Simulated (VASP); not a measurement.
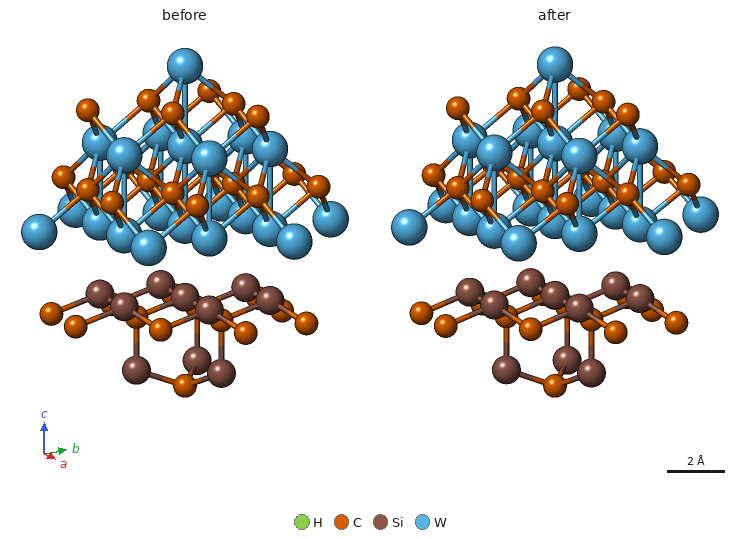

The structure of a slab of composition Si8HW4C11 before (left) and after (right) a relaxation, at one scale.

The picture is a ball-and-stick view of the atoms within 5.8 Å of the atom that moves most (axes of the 3 × 2 repeat of the cell, outlined in the plane, without the vacuum (origin shifted)), seen slightly off an axis.

The run lets the atoms move in a fixed cell.

Level of theory: Kohn-Sham DFT of a periodic cell, PBE, VASP PAW PBE potentials, recommended in VASP 6.6.1.

Input
```
SYSTEM = Si8HW4C11
  PREC = Accurate
  ENCUT = 520
  EDIFF = 1E-6
  ISMEAR = 1
  SIGMA = 0.1
  LREAL = .FALSE.
  LASPH = .TRUE.
  NELM = 60
  ALGO = Fast
  ISIF = 2
  LWAVE = .FALSE.
  LCHARG = .FALSE.
  LDIPOL = .TRUE.
  IDIPOL = 3
  DIPOL = 0.5 0.5 0.482
  GGA = PE
  IBRION = 2
  NSW = 40
  EDIFFG = -0.02
  KPAR = 4
```

Command:
```bash
cat potpaw_PBE.64/H/POTCAR potpaw_PBE.64/C/POTCAR potpaw_PBE.64/Si/POTCAR potpaw_PBE.64/W_sv/POTCAR > POTCAR
mpirun -np 4 vasp_std > vasp.out
```

> Summarise the run.

The relaxation stopped without meeting its thresholds, so the last structure isn't shown to be converged. After 39 geometry steps the energy has fallen by 0.144 eV per cell of the calculation. Largest force component: 1.9 eV/Å at the start, 0.029 eV/Å at the end. A W atom moves most relative to the layer's centre: 0.16 Å along the normal (+c). Largest moves by element: W 0.16 Å, Si 0.08 Å, C 0.08 Å, H 0.06 Å. The cell doesn't change. Some distances before and after: Si–W 2.550 → 2.648 Å, W–W 2.840 → 2.768 Å, C–W 2.276 → 2.222 Å, W–W 2.840 → 2.800 Å. Bond angles that change, for instance: W–C–W 85.2° → 87.8°, C–W–C 85.2° → 87.8°. At step 1 the optimiser overshot: the energy rose above the start, and later steps came back.

Cost: the PBE relaxation behind this (24 atoms in its input) lasted 2.8 h of wall time on 4 MPI ranks of Intel Xeon Platinum 8259CL (Skylake/Cascade Lake). The host was shared with other jobs.
